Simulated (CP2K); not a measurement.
**CH5Si (SMILES [CH2][SiH3]), run twice**

Aim: the charge distribution of CH5Si at UO3LYP-D4/STO-3G (ngrids 5).

Program for the calculation: CP2K 2026.2.

1 further run of the same task is left out (set aside as unsound or not needed).

## 1. Starting point

The species is CH5Si (7 atoms), meant as a doublet with charge 0. SMILES: `[CH2][SiH3]`. The shape is that of a PBE0-D4/def2-TZVP optimisation.

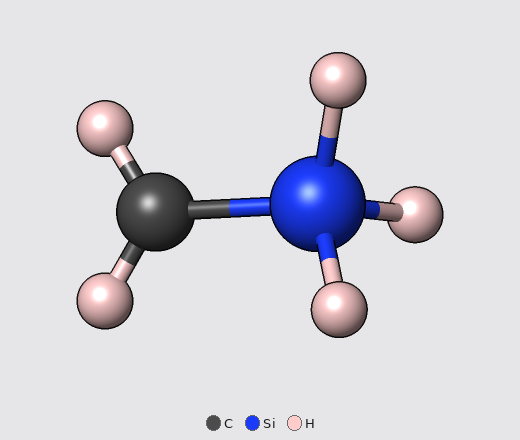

Viewed from a chosen angle; carbon dark grey, silicon blue, hydrogen pink.

## 2. First attempt

File molecule.xyz:

```xyz
7

C     -0.172600    -1.103000     0.047400
Si     0.132300     0.709800    -0.029000
H     -1.139000    -1.522200     0.308500
H      0.588300    -1.834800    -0.203800
H     -0.191200     1.256600    -1.379100
H     -0.719700     1.420100     0.961800
H      1.563100     1.005600     0.248500
```

File gas.inp:

```
&GLOBAL
  PROJECT gas
  RUN_TYPE ENERGY_FORCE
  PRINT_LEVEL MEDIUM
&END GLOBAL
&FORCE_EVAL
  METHOD QUICKSTEP
  &DFT
    BASIS_SET_FILE_NAME ./sto_3g.basis
    POTENTIAL_FILE_NAME POTENTIAL
    CHARGE 0
    MULTIPLICITY 2
    UKS T
    # Quickstep
    &QS
      METHOD GAPW
      EPS_DEFAULT 1.0E-10
    &END QS
    # plane-wave cutoff in Ry
    &MGRID
      CUTOFF 220
      REL_CUTOFF 50
      NGRIDS 5
    &END MGRID
    &POISSON
      PERIODIC NONE
      POISSON_SOLVER MULTIPOLE
    &END POISSON
    &SCF
      SCF_GUESS ATOMIC
      EPS_SCF 1.0E-07
      MAX_SCF 50
      &OT ON
        MINIMIZER CG
        PRECONDITIONER FULL_ALL
      &END OT
      &OUTER_SCF
        EPS_SCF 1.0E-07
        MAX_SCF 10
      &END OUTER_SCF
    # functional
    &XC
      &XC_FUNCTIONAL
        &HYB_GGA_XC_O3LYP
        &END HYB_GGA_XC_O3LYP
      &END XC_FUNCTIONAL
      # exact exchange
      &HF
        FRACTION 0.1161
        &SCREENING
          EPS_SCHWARZ 1.0E-09
          SCREEN_ON_INITIAL_P F
        &END SCREENING
        &INTERACTION_POTENTIAL
          POTENTIAL_TYPE COULOMB
        &END INTERACTION_POTENTIAL
        &MEMORY
          MAX_MEMORY 1050
        &END MEMORY
      &END HF
      &VDW_POTENTIAL
        POTENTIAL_TYPE PAIR_POTENTIAL
        &PAIR_POTENTIAL
          TYPE DFTD4
          REFERENCE_FUNCTIONAL O3LYP
        &END PAIR_POTENTIAL
      &END VDW_POTENTIAL
    &END XC
    &LOCALIZE
      METHOD CRAZY
      OPERATOR BERRY
      EPS_LOCALIZATION 1.0E-5
      &PRINT
        &WANNIER_CENTERS
          IONS+CENTERS T
          FILENAME =centres.xyz
        &END WANNIER_CENTERS
        &WANNIER_SPREADS
          FILENAME =spreads.txt
        &END WANNIER_SPREADS
      &END PRINT
    &END LOCALIZE
    # extra output
    &PRINT
      &MOMENTS
        PERIODIC F
        REFERENCE COM
        MAX_MOMENT 2
      &END MOMENTS
      &MO_CUBES
        NLUMO 5
        NHOMO -1
        WRITE_CUBE F
      &END MO_CUBES
      &LOWDIN ON
      &END LOWDIN
      &HIRSHFELD OFF
      &END HIRSHFELD
      &MO_MOLDEN ON
        NDIGITS 8
        NLUMO 5
      &END MO_MOLDEN
    &END PRINT
  &END DFT
  &SUBSYS
    # vacuum box
    &CELL
      ABC [angstrom] 9.7 10.3 9.3
      PERIODIC NONE
    &END CELL
    &TOPOLOGY
      COORD_FILE_NAME molecule.xyz
      COORD_FILE_FORMAT XYZ
      &CENTER_COORDINATES
      &END CENTER_COORDINATES
    &END TOPOLOGY
    &KIND C
      BASIS_SET STO-3G
      POTENTIAL ALL
    &END KIND
    &KIND Si
      BASIS_SET STO-3G
      POTENTIAL ALL
    &END KIND
    &KIND H
      BASIS_SET STO-3G
      POTENTIAL ALL
    &END KIND
  &END SUBSYS
  &PRINT
    &FORCES ON
    &END FORCES
  &END PRINT
&END FORCE_EVAL
```

Launch:

```sh
OMP_NUM_THREADS=1 cp2k.psmp -i gas.inp > gas.out 2>&1
```

What it wrote:

```text
Possible matches for unknown subsection

 XC

   subsection OT in section %__ROOT__%FORCE_EVAL%DFT%SCF score:  108
   subsection GCE in section %__ROOT__%FORCE_EVAL%DFT%SCF score:  108
   subsection OT in section %__ROOT__%FORCE_EVAL%DFT%XAS%SCF score:  108
   subsection GCE in section %__ROOT__%FORCE_EVAL%DFT%XAS%SCF score:  108
   enum OFF in section %__ROOT__%FORCE_EVAL%DFT%SCF for keyword CHOLESKY score:  107

 *******************************************************************************
 *   ___                                                                       *
 *  /   \                                                                      *
 * [ABORT]                                                                     *
 *  \___/                  unknown subsection XC of section SCF                *
 *    |                                                                        *
 *  O/|                                                                        *
 * /| |                                                                        *
 * / \                                               input/input_parsing.F:192 *
 *******************************************************************************

 ===== Routine Calling Stack =====

            5 section_vals_parse
            4 section_vals_parse
            3 section_vals_parse
            2 section_vals_parse
            1 read_input

Program received signal SIGABRT: Process abort signal.
```

Run time: 0.3 s. Hardware: 1 thread of Arm Neoverse V1, shared host; peak memory 0.18 GiB.

## 3. Reading the log

The input was rejected.

The telling line is `\___/                  unknown subsection XC of section SCF`. What is wrong: a section of the input isn't closed.

## 4. The mended input

molecule.xyz is that of step 2.

File mol.inp:

```
&GLOBAL
  PROJECT mol
  RUN_TYPE ENERGY_FORCE
  PRINT_LEVEL MEDIUM
&END GLOBAL

&FORCE_EVAL
  METHOD Quickstep
  &DFT
    BASIS_SET_FILE_NAME ./sto_3g.basis
    POTENTIAL_FILE_NAME POTENTIAL
    CHARGE 0
    MULTIPLICITY 2
    UKS T
    &QS
      METHOD GAPW
      EPS_DEFAULT 1.0E-10
    &END QS
    &MGRID
      CUTOFF 220
      REL_CUTOFF 50
      NGRIDS 5
    &END MGRID
    &POISSON
      PERIODIC NONE
      POISSON_SOLVER MULTIPOLE
    &END POISSON
    &SCF
      SCF_GUESS ATOMIC
      EPS_SCF 1.0E-07
      MAX_SCF 50
      &OT ON
        MINIMIZER CG
        PRECONDITIONER FULL_ALL
      &END OT
      &OUTER_SCF
        EPS_SCF 1.0E-07
        MAX_SCF 10
      &END OUTER_SCF
    &END SCF
    &XC
      &XC_FUNCTIONAL
        &HYB_GGA_XC_O3LYP
        &END HYB_GGA_XC_O3LYP
      &END XC_FUNCTIONAL
      &HF
        FRACTION 0.1161
        &SCREENING
          EPS_SCHWARZ 1.0E-09
          SCREEN_ON_INITIAL_P F
        &END SCREENING
        &INTERACTION_POTENTIAL
          POTENTIAL_TYPE COULOMB
        &END INTERACTION_POTENTIAL
        &MEMORY
          MAX_MEMORY 1050
        &END MEMORY
      &END HF
      &VDW_POTENTIAL
        POTENTIAL_TYPE PAIR_POTENTIAL
        &PAIR_POTENTIAL
          TYPE DFTD4
          REFERENCE_FUNCTIONAL O3LYP
        &END PAIR_POTENTIAL
      &END VDW_POTENTIAL
    &END XC
    &LOCALIZE
      METHOD CRAZY
      OPERATOR BERRY
      EPS_LOCALIZATION 1.0E-5
      &PRINT
        &WANNIER_CENTERS
          IONS+CENTERS T
          FILENAME =centres.xyz
        &END WANNIER_CENTERS
        &WANNIER_SPREADS
          FILENAME =spreads.txt
        &END WANNIER_SPREADS
      &END PRINT
    &END LOCALIZE
    &PRINT
      &MOMENTS
        PERIODIC F
        REFERENCE COM
        MAX_MOMENT 2
      &END MOMENTS
      &MO_CUBES
        NLUMO 5
        NHOMO -1
        WRITE_CUBE F
      &END MO_CUBES
      &LOWDIN ON
      &END LOWDIN
      &HIRSHFELD OFF
      &END HIRSHFELD
      &MO_MOLDEN ON
        NDIGITS 8
        NLUMO 5
      &END MO_MOLDEN
    &END PRINT
  &END DFT
  &SUBSYS
    &CELL
      ABC [angstrom] 9.7 10.3 9.3
      PERIODIC NONE
    &END CELL
    &TOPOLOGY
      COORD_FILE_NAME molecule.xyz
      COORD_FILE_FORMAT XYZ
      &CENTER_COORDINATES
      &END CENTER_COORDINATES
    &END TOPOLOGY
    &KIND C
      BASIS_SET STO-3G
      POTENTIAL ALL
    &END KIND
    &KIND Si
      BASIS_SET STO-3G
      POTENTIAL ALL
    &END KIND
    &KIND H
      BASIS_SET STO-3G
      POTENTIAL ALL
    &END KIND
  &END SUBSYS
  &PRINT
    &FORCES ON
    &END FORCES
  &END PRINT
&END FORCE_EVAL
```

Launch:

```sh
OMP_NUM_THREADS=1 cp2k.psmp mol.inp > mol.out
```

What it wrote, cut to the lines that bear on the results:

```text
CP2K| version string:                                       CP2K version 2026.2
[...]
 GLOBAL| Method name                                                        CP2K
[...]
 GLOBAL| Run type                                                   ENERGY_FORCE
[...]
 DFT| Spin unrestricted (spin-polarized) Kohn-Sham calculation               UKS
 DFT| Multiplicity                                                             2
[...]
 DFT| Charge                                                                   0
[...]
 FUNCTIONAL| HYB_GGA_XC_O3LYP:
[...]
 QS| Method:                                                                GAPW
[...]
 QS| Density cutoff [a.u.]:                                                110.0
[...]
 QS| Relative density cutoff [a.u.]:                                        25.0
[...]
                             - Atoms:                                          7
[...]
                             - Spherical basis functions:                     19
[...]
 Number of electrons:                                                         13
[...]
     1 OT CG       0.15E+00    1.5     0.23288291      -320.3964016563 -3.20E+02
[...]
    45 OT CG       0.36E+00    1.1     0.00000005      -326.7054519574  5.78E-11
  *** SCF run converged in    45 steps ***
[...]
  Overlap energy of the core charge distribution:               0.00000208698484
  Self energy of the core charge distribution:               -161.82552365812572
  Core Hamiltonian energy:                                   -161.41963653976728
  Hartree energy:                                              39.35850060390907
  Exchange-correlation energy:                                 -5.92293754480746
  Hartree-Fock Exchange energy:                                -3.18462483598316
  Dispersion energy:                                           -0.00518829885041
[...]
  Dipole moment [Debye]
    X= -0.2672150E-01 Y= -0.1365283E+00 Z= -0.1213676E-01  Total=      0.1396471
  Quadrupole moment [Debye*Angstrom]
[...]
 HOMO - LUMO gap [eV] :    8.108504
[...]
 ENERGY| Total FORCE_EVAL ( QS ) energy [hartree]           -326.705451957390494
[...]
```

Run time: 3 min. Hardware: 1 thread of Arm Neoverse V1, shared host; peak memory 0.53 GiB.

Atomic charges (e):

```tsv
atom	Mulliken	Löwdin
C1	-0.312	-0.229
Si2	+0.558	+0.562
H3	+0.063	+0.033
H4	+0.063	+0.033
H5	-0.123	-0.133
H6	-0.124	-0.133
H7	-0.124	-0.133
```

## 5. Summary of results

At UO3LYP-D4/STO-3G (ngrids 5):

| quantity | value |
| --- | --- |
| total energy | -326.70545 Eh |
| dipole moment | 0.14 D |
| HOMO energy (highest over α and β) | -3.52 eV |
| LUMO energy (lowest over α and β) | 1.12 eV |
| dispersion energy | -13.62 kJ/mol |
| ⟨S²⟩ | 0.756 |
| largest force on an atom | 0.999 eV/Å |

**Reading.** The largest force is 1.00 eV/Å: the shape isn't a stationary point for this species at this level.
